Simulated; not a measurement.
**GeH2···H2O: density, localisation and related maps**

```xyz
6

Ge    0.5936    1.1611   -1.1460
O    -0.8777   -1.1947    0.3258
H    -0.2211   -0.6756    0.8278
H    -0.4382    2.0340   -0.2730
H     1.3230    0.6577    0.2243
H    -0.3796   -1.9825    0.0411
```

Computed with UKS PBE-D4/def2-mTZVP.

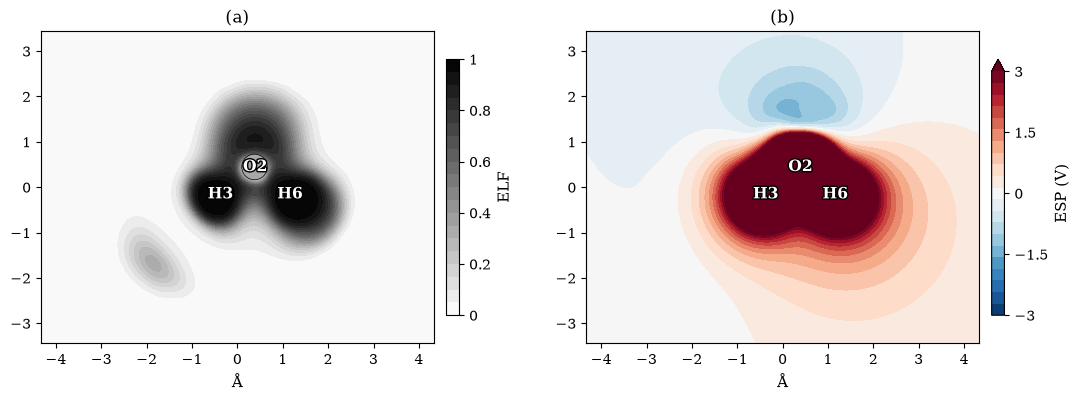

Figure 1. (a) ELF; (b) electrostatic potential on the plane of atoms H3, O2 and H6. Grey discs cover the atomic cores in the ELF map.

**Read the bonding off the picture.**

Atoms in the plane: O and H.
O–H (0.97 Å): the ELF climbs to about 1 towards the hydrogen, as it does in any bond to H: a covalent bond by its length.
The ELF also peaks beside O2, away from the bonds: lone-pair regions.
Outside the dense part of the complex the potential is most negative (−1.4 V) near O2.

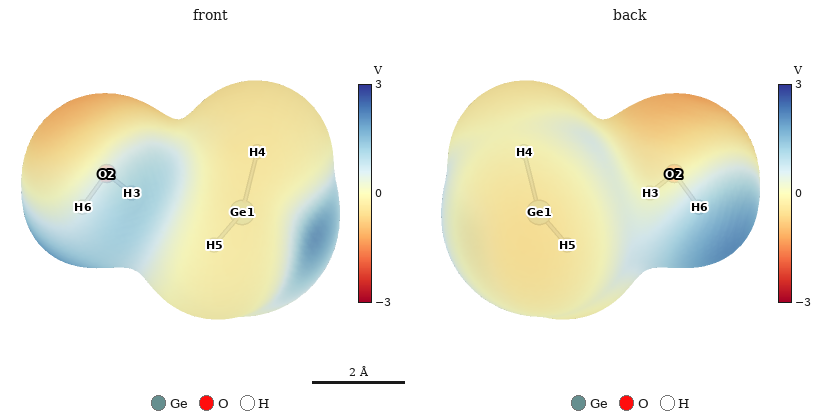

Figure 2. The molecular electrostatic potential painted on the density surface at 0.001 e/bohr³, seen from the front and from behind; the colour scale runs from red (negative) to blue (positive).

**Which sites attract a positive test charge, and which a negative one?**

A positive charge is drawn to the negative regions and a negative charge to the positive ones. The most negative region (about −1.2 V, or −28 kcal/mol for a unit charge) lies over O2, the most positive (about +2.1 V, or +48 kcal/mol for a unit charge) over Ge1 and H6. O2 is a likely acceptor of a hydrogen bond.

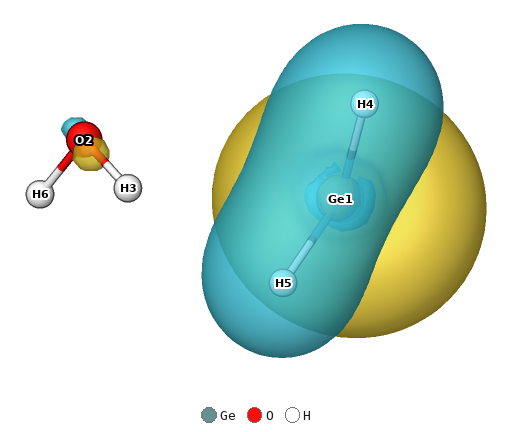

Figure 3. The HOMO at ±0.1 Å⁻³ᐟ² (yellow and cyan are the two phases), seen across its widest extent.

**Where does this orbital lie, and at what energy?**

Its weight (Hirshfeld) is mainly on Ge1 (about 75 %), H4 (about 15 %) and H5 (about 10 %). Its energy is −5.87 eV.

Run time: the PBE-D4/def2-mTZVP relaxation behind this (6 atoms in its input) took 9 s of wall time on 2 threads of Arm Neoverse V2, with a peak memory of 0.13 GiB. Command: `dft run input.yaml --threads 2 --pin off --max-ram 3072MiB --backend cpu --events-out ev --progress --plain --runs-dir out`. The host was shared, and the program was a development build.
